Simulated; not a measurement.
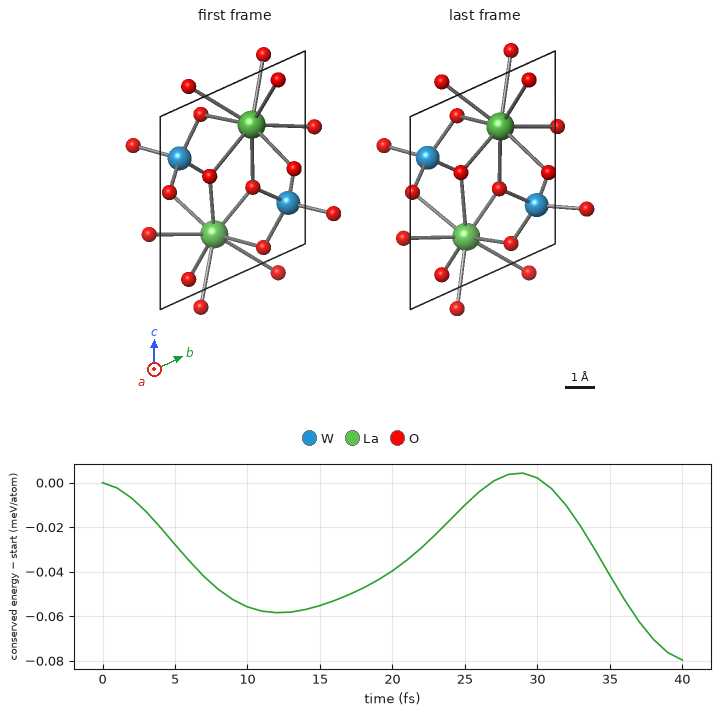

First-principles dynamics of a 12-atom cell of LaWO$_{4}$, 40 fs long. The picture is a ball-and-stick view of the simulation cell, seen along the a axis. Bonds to atoms that aren't drawn are left out.

Computed with DFT, PAW plane waves, PBE. Set-up: plane-wave cutoff 420 eV; k-point mesh 3 × 3 × 3; Gaussian smearing 0.1 eV; Nosé-Hoover thermostat (NVT); set temperature 300 K; time step 1 fs.

The input:
```yaml
crystal:
  lattice:
    - [0.000583, 5.56621, 0.00022]
    - [5.568845, 0.000583, -0.001049]
    - [2.785872, 2.783154, -6.147796]
  atoms:
    - { symbol: W, position: [0.381325, 0.133974, 0.738221] }
    - { symbol: W, position: [0.622827, 0.883503, 0.252087] }
    - { symbol: La, position: [0.866616, 0.630568, 0.743699] }
    - { symbol: La, position: [0.120729, 0.372991, 0.263485] }
    - { symbol: O, position: [0.222846, 0.341608, 0.574305] }
    - { symbol: O, position: [0.83959, 0.19645, 0.08969] }
    - { symbol: O, position: [0.692577, 0.063942, 0.585048] }
    - { symbol: O, position: [0.554405, 0.713313, 0.078673] }
    - { symbol: O, position: [0.775493, 0.638857, 0.416494] }
    - { symbol: O, position: [0.1499, 0.813903, 0.913743] }
    - { symbol: O, position: [0.301711, 0.923917, 0.415276] }
    - { symbol: O, position: [0.4285, 0.280504, 0.916447] }
kpoints:
  mp_grid: { grid: [3, 3, 3] }
magnetization:
  spin_polarized: false
scf:
  occupations: { method: gaussian, width: 0.1 }
hamiltonian:
  pseudopotentials: { kind: paw }
  xc: pbe
basis:
  ecutwfc: 420
md:
  timestep: 1.0
  n_steps: 40
  ensemble: nvt_nose_hoover
  temperature: 300.0
  initial_velocities: maxwell_boltzmann
  seed: 609652
```

Command:
```bash
dft run input.yaml --threads 2 --pin off --max-ram 2560MiB --backend cpu --events-out ev --progress --plain --runs-dir out
```

### Is this trajectory numerically sound?

The conserved quantity stays between −0.08 and 0.0043 meV per atom of its start. A straight-line fit has a slope that amounts to −0.01 meV per atom over 40 fs (under 0.1 % of the mean kinetic energy), and the ripple about it is 0.3 % of the kinetic energy's fluctuation. With a drift under 2 % and a ripple under 7 %, the integration is accurate. Over the second half the temperature averages 357 K (spread ±79 K). The potential energy is still drifting at the end, so the run hasn't reached equilibrium. The potential energy in the second half lies on average 7.6 meV per atom below the first frame.

Limits of the set-up: the k-point mesh is coarse for a cell with partly filled bands.

Run time: the run behind this (12 atoms in its input) took 4.9 min (wall time) on 2 threads (processor not recorded). The program was a development build.
